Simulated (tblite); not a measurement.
# Geometry relaxation of C$_{12}$H$_{20}$SSi (part 1 of 2)

C$_{12}$H$_{20}$SSi, computed with GFN2-xTB geometry optimisation, gas phase (tblite 0.8.0).

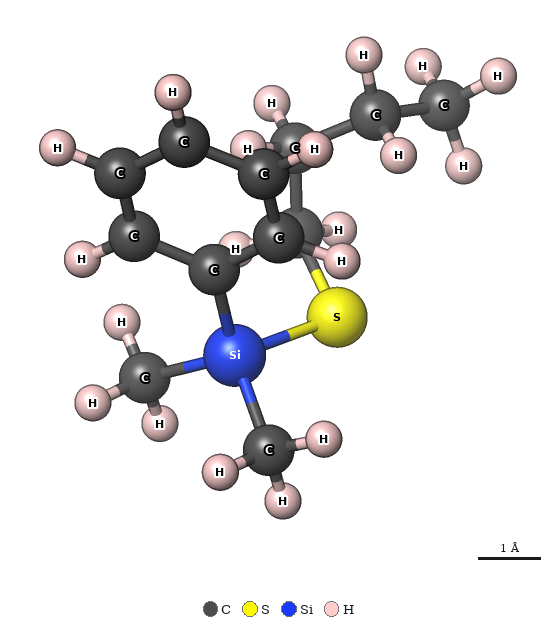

Figure 1. The starting structure (ball-and-stick view, seen at a tilt). Bond lengths as drawn: C–C 1.38 to 1.54 Å, C–H 1.08 to 1.11 Å, C–S 1.83 Å, C–Si 1.85 to 1.88 Å and S–Si 2.17 Å.

## The input
```
{"job": {"xc": "GFN2-xTB", "basis": "xTB", "kind": "relax"}, "charge": 0, "multiplicity": 1}
C      3.923200     1.283700     0.410100
C      2.468400     1.433300    -0.062500
C      2.013600     0.275400    -0.946500
C      2.041300    -1.115200    -0.343700
S      1.104200    -1.322500     1.217600
Si    -0.972100    -1.571300     0.634500
C     -1.917500    -2.011000     2.175100
C     -1.065900    -2.938300    -0.607800
C     -1.584100     0.077100    -0.042400
C     -1.441000     1.261100     0.710300
C     -1.893300     2.485500     0.209800
C     -2.510100     2.549600    -1.033300
C     -2.675300     1.395100    -1.778800
C     -2.212700     0.165000    -1.301800
H      4.218300     2.190000     0.964000
H      4.036900     0.429600     1.090000
H      4.592400     1.168500    -0.437500
H      2.381300     2.357900    -0.619700
H      1.817300     1.538000     0.824000
H      0.997100     0.502500    -1.296900
H      2.627900     0.273100    -1.846900
H      1.693700    -1.852600    -1.069600
H      3.086800    -1.383900    -0.101600
H     -1.828700    -1.243200     2.941800
H     -2.981300    -2.132400     1.959100
H     -1.564500    -2.955000     2.612500
H     -0.621800    -3.858800    -0.223200
H     -0.556100    -2.683000    -1.537300
H     -2.113200    -3.163100    -0.863300
H     -0.951400     1.247700     1.690100
H     -1.753000     3.391900     0.801300
H     -2.861100     3.508900    -1.416300
H     -3.153300     1.445100    -2.763400
H     -2.359500    -0.718700    -1.911100
```

The first line tells a small driver script what to run in tblite; the rest is the geometry in Å.

Launched with:
```bash
OMP_NUM_THREADS=1 python <driver script> task.json out
```

## The program's output
```
step      E/eV     max force
  0   -1111.82366    1.429
  1   -1111.91987    0.478
  2   -1111.94402    0.289
  3   -1111.95884    0.222
  4   -1111.96518    0.150
  5   -1111.96925    0.135
  6   -1111.97287    0.135
  7   -1111.97599    0.131
  8   -1111.97814    0.093
  9   -1111.97978    0.075
 10   -1111.98130    0.089
 11   -1111.98270    0.084
 12   -1111.98393    0.061
 13   -1111.98511    0.073
 14   -1111.98633    0.093
 15   -1111.98754    0.106
 16   -1111.98862    0.077
 17   -1111.98954    0.053
 18   -1111.99040    0.065
 19   -1111.99124    0.079
 20   -1111.99198    0.073
 21   -1111.99257    0.051
 22   -1111.99311    0.074
 23   -1111.99371    0.086
 24   -1111.99438    0.075
 25   -1111.99501    0.043
 26   -1111.99555    0.051
 27   -1111.99611    0.075
 28   -1111.99684    0.097
 29   -1111.99769    0.087
 30   -1111.99843    0.050
 31   -1111.99893    0.040
 32   -1111.99933    0.046
 33   -1111.99972    0.052
 34   -1112.00008    0.039
 35   -1112.00008    0.039
 36   -1112.00023    0.026
 37   -1112.00047    0.022
 38   -1112.00058    0.029
 39   -1112.00089    0.036
 40   -1112.00109    0.031
 41   -1112.00126    0.029
 42   -1112.00140    0.027
 43   -1112.00157    0.034
 44   -1112.00173    0.025
 45   -1112.00186    0.028
 46   -1112.00197    0.032
 47   -1112.00212    0.031
 48   -1112.00229    0.035
 49   -1112.00246    0.026
 50   -1112.00260    0.030
 51   -1112.00273    0.037
 52   -1112.00289    0.032
 53   -1112.00305    0.034
 54   -1112.00320    0.025
 55   -1112.00333    0.030
 56   -1112.00347    0.038
 57   -1112.00363    0.033
 58   -1112.00380    0.025
 59   -1112.00398    0.029
 60   -1112.00418    0.046
 61   -1112.00440    0.051
 62   -1112.00464    0.041
 63   -1112.00486    0.029
 64   -1112.00508    0.028
 65   -1112.00529    0.030
 66   -1112.00547    0.026
 67   -1112.00564    0.024
 68   -1112.00581    0.026
 69   -1112.00604    0.034
 70   -1112.00627    0.034
 71   -1112.00645    0.025
 72   -1112.00659    0.021
 73   -1112.00671    0.029
 74   -1112.00686    0.035
 75   -1112.00702    0.030
 76   -1112.00718    0.025
 77   -1112.00736    0.037
 78   -1112.00760    0.048
 79   -1112.00786    0.040
 80   -1112.00804    0.021
 81   -1112.00815    0.018
 82   -1112.00825    0.025
 83   -1112.00837    0.032
 84   -1112.00850    0.030
 85   -1112.00863    0.021
 86   -1112.00876    0.025
 87   -1112.00894    0.038
 88   -1112.00919    0.050
 89   -1112.00945    0.040
 90   -1112.00965    0.026
 91   -1112.00979    0.023
 92   -1112.00994    0.031
 93   -1112.01011    0.037
 94   -1112.01024    0.027
 95   -1112.01034    0.020
 96   -1112.01043    0.020
 97   -1112.01056    0.034
 98   -1112.01069    0.033
 99   -1112.01084    0.021
100   -1112.01098    0.025
101   -1112.01116    0.033
102   -1112.01139    0.048
103   -1112.01165    0.046
104   -1112.01188    0.030
105   -1112.01208    0.027
106   -1112.01230    0.034
107   -1112.01252    0.037
108   -1112.01268    0.022
109   -1112.01276    0.016
110   -1112.01283    0.021
111   -1112.01291    0.032
112   -1112.01300    0.032
113   -1112.01311    0.017
114   -1112.01318    0.014
115   -1112.01325    0.018
116   -1112.01333    0.019
117   -1112.01339    0.012
118   -1112.01344    0.014
119   -1112.01349    0.017
120   -1112.01355    0.021
121   -1112.01362    0.017
122   -1112.01369    0.017
123   -1112.01376    0.017
124   -1112.01384    0.019
125   -1112.01391    0.015
126   -1112.01395    0.012
127   -1112.01399    0.015
128   -1112.01403    0.015
129   -1112.01409    0.016
130   -1112.01415    0.015
131   -1112.01421    0.015
132   -1112.01426    0.019
133   -1112.01432    0.023
134   -1112.01437    0.020
135   -1112.01443    0.013
136   -1112.01449    0.016
137   -1112.01455    0.020
138   -1112.01462    0.024
139   -1112.01470    0.021
140   -1112.01477    0.017
141   -1112.01484    0.018
142   -1112.01491    0.025
143   -1112.01498    0.026
144   -1112.01505    0.021
145   -1112.01511    0.014
146   -1112.01516    0.012
147   -1112.01521    0.012
148   -1112.01524    0.011
149   -1112.01527    0.010
150   -1112.01529    0.009
151   -1112.01533    0.012
152   -1112.01538    0.013
153   -1112.01543    0.012
154   -1112.01548    0.013
155   -1112.01553    0.017
156   -1112.01561    0.023
157   -1112.01570    0.025
158   -1112.01579    0.021
159   -1112.01587    0.019
160   -1112.01594    0.018
161   -1112.01600    0.018
162   -1112.01605    0.017
163   -1112.01608    0.013
164   -1112.01610    0.009
165   -1112.01612    0.006
166   -1112.01613    0.006
167   -1112.01614    0.007
168   -1112.01615    0.009
169   -1112.01617    0.012
170   -1112.01619    0.011
171   -1112.01622    0.012
172   -1112.01626    0.016
173   -1112.01631    0.019
174   -1112.01638    0.024
175   -1112.01645    0.020
176   -1112.01651    0.013
177   -1112.01656    0.012
178   -1112.01662    0.016
179   -1112.01668    0.016
180   -1112.01674    0.014
181   -1112.01679    0.016
182   -1112.01684    0.017
183   -1112.01690    0.018
184   -1112.01695    0.018
185   -1112.01699    0.014
186   -1112.01703    0.011
187   -1112.01708    0.011
188   -1112.01712    0.014
189   -1112.01717    0.012
190   -1112.01721    0.010
191   -1112.01724    0.009
192   -1112.01728    0.009
193   -1112.01732    0.013
194   -1112.01736    0.012
195   -1112.01739    0.011
196   -1112.01741    0.013
197   -1112.01744    0.015
198   -1112.01748    0.015
199   -1112.01752    0.018
200   -1112.01756    0.016
201   -1112.01760    0.014
202   -1112.01765    0.024
203   -1112.01771    0.027
204   -1112.01777    0.020
205   -1112.01781    0.017
206   -1112.01785    0.015
207   -1112.01788    0.016
208   -1112.01791    0.015
209   -1112.01793    0.009
210   -1112.01794    0.007
211   -1112.01796    0.008
212   -1112.01797    0.009
213   -1112.01797    0.005
214   -1112.01798    0.005
215   -1112.01798    0.005
216   -1112.01799    0.008
217   -1112.01799    0.008
218   -1112.01800    0.005
219   -1112.01801    0.005
220   -1112.01801    0.006
221   -1112.01802    0.008
222   -1112.01803    0.009
223   -1112.01803    0.006
224   -1112.01804    0.005
225   -1112.01805    0.007
226   -1112.01806    0.008
227   -1112.01806    0.006
228   -1112.01807    0.005
229   -1112.01808    0.006
230   -1112.01809    0.010
231   -1112.01810    0.011
232   -1112.01811    0.009
233   -1112.01812    0.007
234   -1112.01813    0.007
235   -1112.01814    0.007
236   -1112.01815    0.006
237   -1112.01816    0.004
```

## Trajectory as extended XYZ (Å, eV, eV/Å), 6 of the 12 frames kept, from step=0 to step=237
```
34
Properties=species:S:1:pos:R:3:forces:R:3 step=0 energy=-1111.82366
C     3.9232    1.2837    0.4101   -0.1970   0.2570   0.4300
C     2.4684    1.4333   -0.0625    0.2820  -0.2770   0.7850
C     2.0136    0.2754   -0.9465   -0.6090   0.4100  -0.3120
C     2.0413   -1.1152   -0.3437    0.6730  -0.1950   0.0270
S     1.1042   -1.3225    1.2176    0.2610   0.0750   0.0790
Si   -0.9721   -1.5713    0.6345    0.6120   0.9280   0.1110
C    -1.9175   -2.0110    2.1751   -0.4740  -0.4800   0.9090
C    -1.0659   -2.9383   -0.6078   -0.4470  -0.9700  -0.9490
C    -1.5841    0.0771   -0.0424   -0.4030   0.7750  -0.3920
C    -1.4410    1.2611    0.7103   -0.1120   0.1410  -0.4100
C    -1.8933    2.4855    0.2098    0.1870  -0.3590   0.2420
C    -2.5101    2.5496   -1.0333    0.0250   0.1600   0.1150
C    -2.6753    1.3951   -1.7788    0.0850  -0.4720  -0.2160
C    -2.2127    0.1650   -1.3018    0.0360   0.6700   0.4640
H     4.2183    2.1900    0.9640   -0.0750  -0.3710  -0.2240
H     4.0369    0.4296    1.0900   -0.0680   0.2500  -0.2850
H     4.5924    1.1685   -0.4375    0.0170  -0.0580  -0.0070
H     2.3813    2.3579   -0.6197   -0.0540   0.1730  -0.2420
H     1.8173    1.5380    0.8240    0.1800  -0.2410  -0.3330
H     0.9971    0.5025   -1.2969   -0.0370  -0.0810   0.1690
H     2.6279    0.2731   -1.8469    0.2330  -0.1390  -0.0610
H     1.6937   -1.8526   -1.0696   -0.1390   0.0750   0.0960
H     3.0868   -1.3839   -0.1016   -0.4780   0.0900   0.1090
H    -1.8287   -1.2432    2.9418    0.0160  -0.0930  -0.0700
H    -2.9813   -2.1324    1.9591    0.1820   0.0280   0.0310
H    -1.5645   -2.9550    2.6125   -0.1040   0.3450  -0.1260
H    -0.6218   -3.8588   -0.2232   -0.0540   0.1340  -0.0990
H    -0.5561   -2.6830   -1.5373   -0.0540  -0.0940   0.0780
H    -2.1132   -3.1631   -0.8633    0.4310   0.0400   0.0650
H    -0.9514    1.2477    1.6901   -0.2110  -0.1600  -0.4690
H    -1.7530    3.3919    0.8013   -0.0710  -0.2960  -0.1980
H    -2.8611    3.5089   -1.4163    0.1000  -0.3110   0.1010
H    -3.1533    1.4451   -2.7634    0.1740  -0.0320   0.4220
H    -2.3595   -0.7187   -1.9111    0.0950   0.0810   0.1580
```

Run time: the GFN2-xTB geometry optimisation behind this (34 atoms in its input) took 9.5 s on one thread of Intel Xeon Platinum 8488C. The host was shared with other jobs.
